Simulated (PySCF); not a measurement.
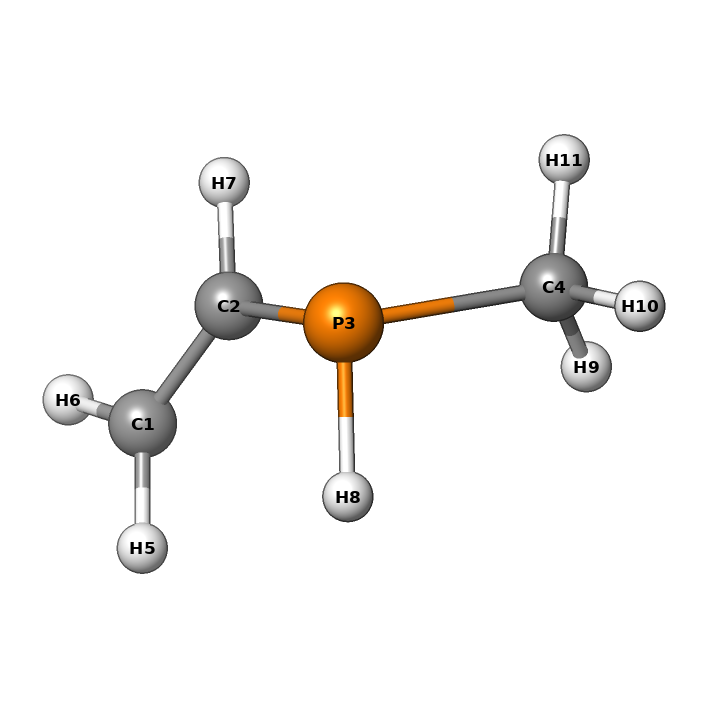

The atoms are numbered. Computed geometry: PBE0-D3(BJ)/def2-TZVP optimisation. No frequency run is at hand to confirm it as a minimum.

List the bonds and their lengths.

```tsv
bond	length (Å)	order
C1–C2	1.328	double
C1–H5	1.086	single
C1–H6	1.085	single
C2–P3	1.810	single
C2–H7	1.089	single
P3–C4	1.846	single
P3–H8	1.420	single
C4–H9	1.090	single
C4–H10	1.092	single
C4–H11	1.092	single
```

The PBE0-D3(BJ)/def2-TZVP geometry optimisation behind this (11 atoms in its input) took 1.7 min of wall time on one thread of Arm Neoverse N1, with a peak memory of 0.67 GiB. The host was shared with other jobs.
